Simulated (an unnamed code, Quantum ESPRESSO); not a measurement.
# Are band offsets transitive? AlAs, GaAs and ZnSe

Method. Quantum ESPRESSO 7.5, LDA with GBRV files. Each pair is a 5 + 5 layer (110) superlattice with atoms on ideal cubic sites at the pair's mean lattice constant; bulk valence tops are placed on the mean potential of each half. An offset X/Y is the valence top of Y less that of X.

```tsv
interface	a (Å)	valence offset (eV)
AlAs/GaAs	5.625	+0.491
GaAs/ZnSe	5.63	−0.889
```

One more run was made and is withheld. What is the offset AlAs/ZnSe, computed at a = 5.62 Å?

**Fit.** If offsets were properties of the bulk crystals alone, they would add: +0.491 + (−0.889) = −0.398 eV.

**Check.** −0.520 eV; the sum misses by +0.122 eV. The rule holds roughly. The three lattice constants differ by up to 0.2 %, so strain shifts of the valence tops enter the miss along with interface dipoles.

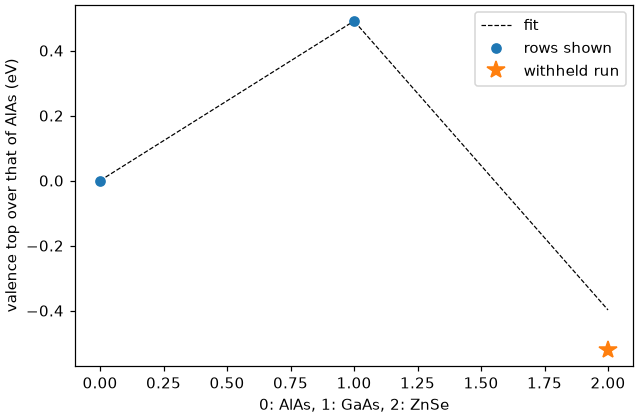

The rows shown, the fit and the withheld run.

**Limits.** No interface relaxation, no spin-orbit coupling, thickness untested.

Measured cost of this study's runs, whether or not they are used above (LDA), on shared hosts:

| program | run | formula | atoms | k-mesh | cutoff | hardware | runs | wall time |
| --- | --- | --- | --- | --- | --- | --- | --- | --- |
| Quantum ESPRESSO's pw.x | SCF | AlAs; GaAs; AlGaAs2 | 4 to 20 | 6×8×1 to 6×8×8 | 40 Ry | 4 MPI ranks of AMD EPYC 7R32 (Zen 2) | 3 | 6.8 s to 7.3 min each |
| Quantum ESPRESSO's pw.x | bands at fixed density | AlAs; GaAs | 4 | – | 40 Ry | 4 MPI ranks of AMD EPYC 7R32 (Zen 2) | 2 | 9.3 to 17 s each |
| Quantum ESPRESSO's average.x | – | AlAs; GaAs; AlGaAs2 | 4 to 20 | – | – | 1 thread of AMD EPYC 7R32 (Zen 2) | 3 | 0.73 to 1.2 s each |
| Quantum ESPRESSO's pw.x | SCF | GaAs; ZnSe; ZnGaAsSe | 4 to 20 | 6×8×1 to 6×8×8 | 40 Ry | 4 MPI ranks of Arm Neoverse V1 | 3 | 19 s to 39 min each |
| Quantum ESPRESSO's pw.x | bands at fixed density | GaAs; ZnSe | 4 | – | 40 Ry | 4 MPI ranks of Arm Neoverse V1 | 2 | 24 to 30 s each |
| Quantum ESPRESSO's average.x | – | GaAs; ZnSe; ZnGaAsSe | 4 to 20 | – | – | 1 thread of Arm Neoverse V1 | 3 | 0.47 to 0.56 s each |
| Quantum ESPRESSO's pw.x | SCF | AlAs; ZnSe; AlZnAsSe | 4 to 20 | 6×8×1 to 6×8×8 | 40 Ry | 4 MPI ranks of Intel Xeon 6975P-C (Granite Rapids) | 3 | 8.6 s to 4.1 min each |
| Quantum ESPRESSO's pw.x | bands at fixed density | AlAs; ZnSe | 4 | – | 40 Ry | 4 MPI ranks of Intel Xeon 6975P-C (Granite Rapids) | 2 | 12 to 29 s each |
| Quantum ESPRESSO's average.x | – | AlAs; ZnSe; AlZnAsSe | 4 to 20 | – | – | 1 thread of Intel Xeon 6975P-C (Granite Rapids) | 3 | 0.72 to 1.1 s each |

Each time is that of one step. Some steps read the files of earlier runs, which need not all be listed here.

[Logs are printed without paths, hosts, clocks, repeated set-up lines and the standing remarks that a program may print on its own settings, such as how far it seeks lower states.]
